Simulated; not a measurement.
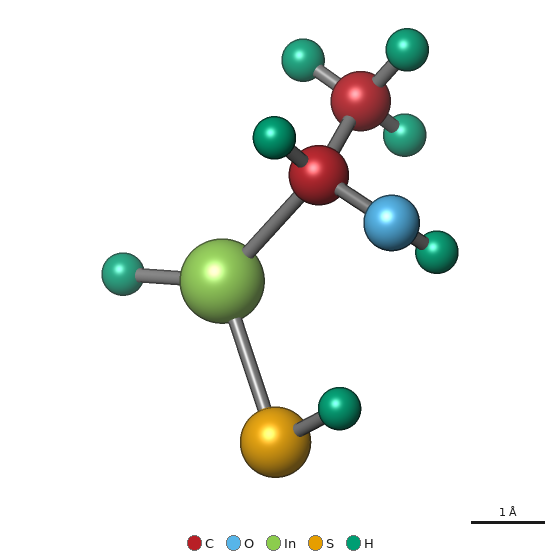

Source: calculation with the program.

Every bond is drawn as one stick, whatever its order.

What is the molecular formula?

C₂H₇InOS, 12 atoms: 2 carbon, 7 hydrogen, 1 indium, 1 oxygen and 1 sulfur.

Give a SMILES string for it.

C[C@H](O)[InH][SH]

Name some functional groups or characteristic bonds that it holds.

Among them: alcohol.

What is the point group of this geometry?

C1.

Count the bonded pairs by element.

4 C–H, 1 C–C, 1 C–O, 1 C–In, 1 In–S, 1 O–H, 1 In–H, 1 S–H.

Time and hardware: the PBE0-D4/def2-TZVP relaxation behind this took 35 s of wall time on one NVIDIA H100 GPU, with 2 threads of AMD EPYC 7R13. Shared host and GPU; development build.
